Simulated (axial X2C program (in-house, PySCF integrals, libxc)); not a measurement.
# Relativistic diatomic calculation, with input and output: SgLi⁺

SgLi⁺, single determinant with M_S = 2 and |Λ| = 1 (not the lowest found). Computed at this level: PBE0, spin-free X2C-1e, Sg dyall-cv3z, Li dyall-cv3z (cores contracted) (axial X2C program (in-house, PySCF integrals, libxc)).

### The input
```
{"zs": [106, 3], "q": 1, "bas": ["dyall-cv3z", "dyall-cv3z"], "levels": ["PBE0", "HF", "PBEsol"], "cc": true, "r0": 2.76, "thr": -1.0, "nmax": 90, "npts": 10, "nst": 2, "ntry": 6}
```

The line is the task of a batch: nuclear charges, charge, bases, the levels to run, a first guess of the distance and further settings. This report covers PBE0 without spin-orbit coupling. The log is that of the reference distance 2.852 Å, started from orbitals converged before.

Hardware: 1 thread of AMD EPYC (Zen 5), 24 GiB of memory available, shared host.

The run was one of a batch that the task file lists, launched with:
```bash
python <driver script> task.json out
```

### Output
```
spin-free X2C-1e  PBE0
basis functions 263  fitting functions 1127  grid points 5084
iter        total energy     max residual
   1     -40540.644742405     3.89e-05
   2     -40540.644742438     2.53e-05
   3     -40540.644742452     1.41e-05
   4     -40540.644742453     1.73e-05
converged
one-electron -54811.97535649  Coulomb 14854.67509358  exact exchange -157.57023884  xc functional -484.77787081  nuclear repulsion 59.00363011
```

### The points of the curve

```csv
R (Å),E (hartree),"dipole (D; origin at the first atom, positive when the second is positive)",highest filled (eV),lowest empty (eV)
2.481,−40540.634517,7.02,−10.83,−8.58
2.595,−40540.640032,7.50,−10.72,−8.41
2.681,−40540.642567,7.88,−10.65,−8.30
2.766,−40540.644069,8.27,−10.57,−8.20
2.852,−40540.644742,8.68,−10.49,−8.10
2.952,−40540.644760,9.17,−10.40,−7.99
3.052,−40540.644153,9.67,−10.31,−7.88
3.180,−40540.642741,10.34,−10.19,−7.75
3.337,−40540.640441,11.19,−10.05,−7.59
```

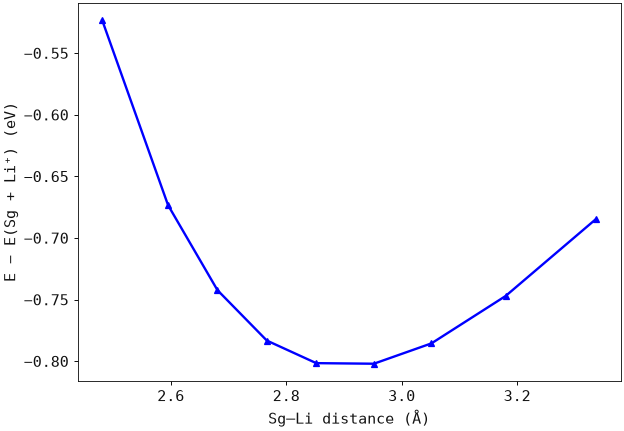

**Figure 1.** Energy at 9 bond lengths, for one set of occupations held fixed; the line joins the points. A polynomial of degree 6 through 8 points gives rₑ = 2.902 Å, ωₑ = 278.7 cm⁻¹, ωₑxₑ = 1.7 cm⁻¹ and Bₑ = 0.2927 cm⁻¹. The minimum lies 0.80 eV below Sg + Li⁺, each computed as one determinant at the same level.

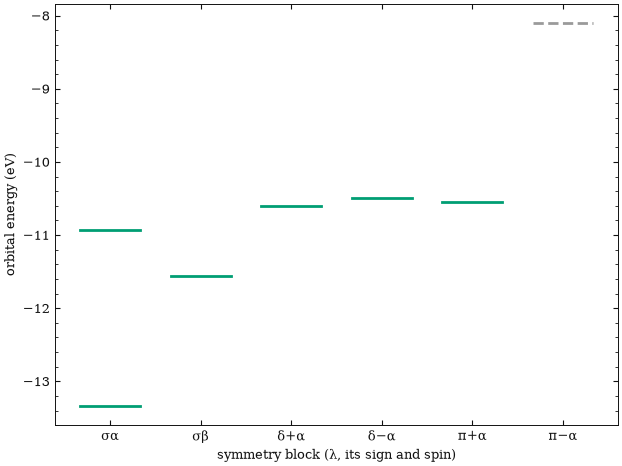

**Figure 2.** Orbital energies near the frontier at 2.85 Å, filled (solid) and empty (dashed); a label such as π−α means λ = −1 and α spin. The highest filled orbital (δ−α; 100 % Sg d) lies at −10.49 eV, the lowest empty one (π−α; 93 % Sg d, 4 % Li p) at −8.10 eV.

### Key numbers

| quantity | value |
| --- | --- |
| outcome | converged |
| bond length rₑ | 2.902 Å |
| ωₑ | 278.7 cm⁻¹ |
| energy at the minimum | −40540.64484 hartree |
| depth below the fragments | 0.80 eV |
| largest ⟨S²⟩ along the curve | 6.01 |
| wall time | 12 s |
| peak memory | 0.56 GiB |

### Notes

Caveats: 9 of the 10 points asked for were kept.
